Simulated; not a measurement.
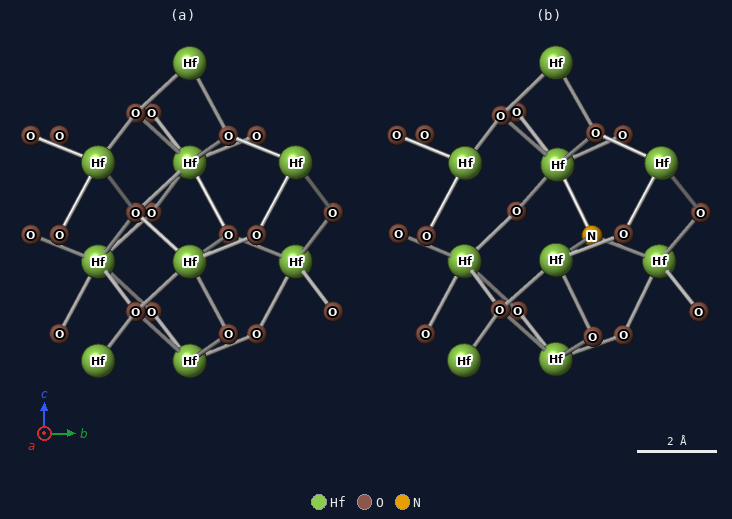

Left: perfect HfO2. Right: the same region with a pair of point defects, after relaxing the atoms in a supercell of 96 sites. A ball-and-stick model of the atoms within 4.6 Å of one point, in a slice 5.0 Å thick across the line of sight, seen along the a axis.

All numbers below come from an electronic-structure code, DFT, PBEsol, PAW, plane waves. (plane-wave cutoff 420 eV; k-point mesh 1 × 1 × 1; mesh shifted by (0.25, 0.25, 0.25); no spin polarisation) Fermi-Dirac smearing of 0.01 eV. A uniform background neutralises the charged cell. The axes drawn are those of the host's conventional cell.

**Which defect is it?**

An oxygen atom is replaced by nitrogen and an oxygen atom is taken out (a vacancy), the two sites 2.5 Å apart.

The charge state of the cell is −1.

**What does the relaxation do around it?**

In the host the O atom has 3 Hf at 2.03 to 2.15 Å; the N atom ends with 3 Hf at 2.01 to 2.06 Å. Around the empty O site the host had 4 Hf at 2.11 to 2.23 Å, 3 O at 2.52 to 2.53 Å; after relaxation the nearest atoms are 4 Hf at 2.07 to 2.21 Å, 1 N at 2.47 Å, 2 O at 2.47 Å. Of the host's atoms, a hafnium atom moves furthest from its site, by 0.09 Å. The N atom itself moves 0.07 Å from where it was put.

Limits of the set-up: the cell is charged, on a uniform background, and energies carry no finite-size correction.

The PBEsol relaxation behind this (95 atoms in its input) needed 10 s on one NVIDIA GB200 GPU, with 8 threads of Arm Neoverse V2. The command was `dft run in.yaml --threads 8 --pin off --max-ram 118750MiB --runs-dir r --events-out ev --progress --plain --backend cuda --devices 0, --max-vram 170GiB`. The machine was shared with other jobs. The program was a development build.
